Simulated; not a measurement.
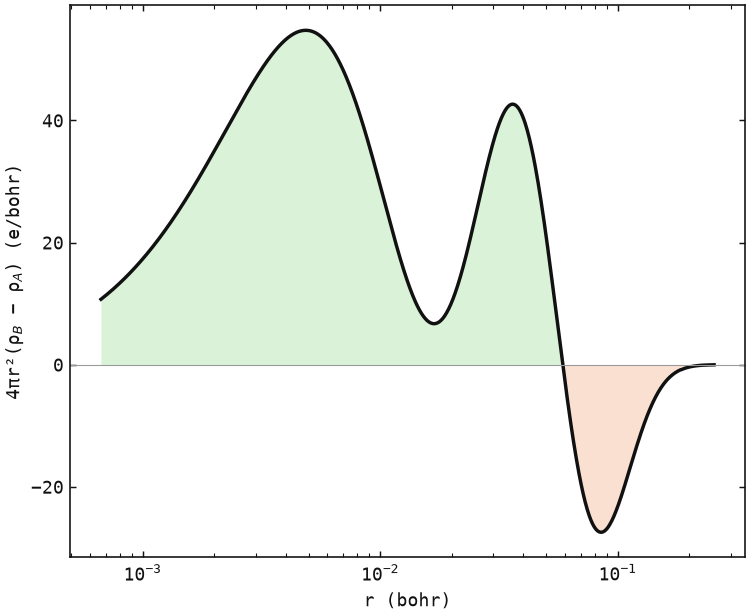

Two nuclei with the same 8 electrons, [He] 2s2 2p4 (high spin), were computed: Am⁸⁷⁺; Re⁶⁷⁺. Level of theory: scalar-relativistic Kohn-Sham, SCAN, spin-polarised, spherical densities, finite nucleus. Computed with the in-house radial solver.

The plot shows the radial density of run B less that of run A; on the logarithmic r axis, areas aren't charges.

### Assign A and B and describe the change of the density.

A is Re⁶⁷⁺; B is Am⁸⁷⁺. B holds 1.6 electrons more than A where the difference is positive (most at r = 0.0049 bohr) and 1.6 electrons fewer where it is negative (most at r = 0.085 bohr), with no net change. The larger nuclear charge draws every shell in.

Run times: of two timed runs behind this, the shorter took 0.12 s of wall time and the longer 0.19 s, on one thread (processor not recorded).
